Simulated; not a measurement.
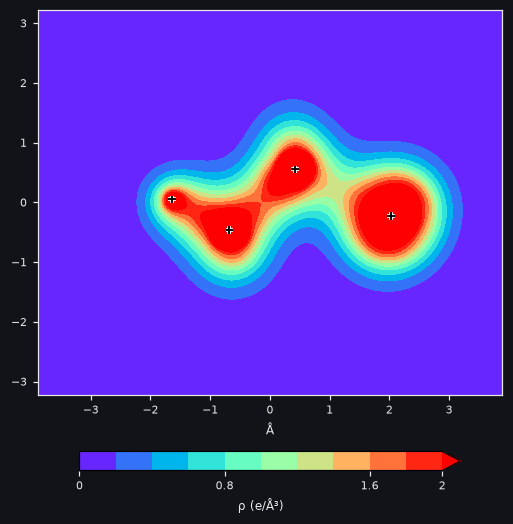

The electron density on a plane through atoms (crosses mark nuclei in the plane).

These are results of RKS PBE0-D4/def2-TZVPP, not measurements.

Candidates:
A. GaH₅O
B. C₂H₄ClF
C. ClH₅Si₂···HF

Which candidate gave the map?

Answer. Candidate B: C₂H₄ClF on the plane of atoms C2, C5 and H6, which holds Cl, C and H. C–C (1.50 Å): the density is about 1.8 e/Å³ at the midpoint. C–Cl (1.78 Å): ρ at the midpoint is about 1.4 e/Å³.

Run times: 3 timed runs behind this (PBE0-D4/def2-TZVPP; inputs of 7 to 10 atoms) took 1.8 to 2.8 s of wall time each, on 2 to 4 threads of Arm Neoverse V1. The hosts were shared, so the times are rough. The program was a development build.
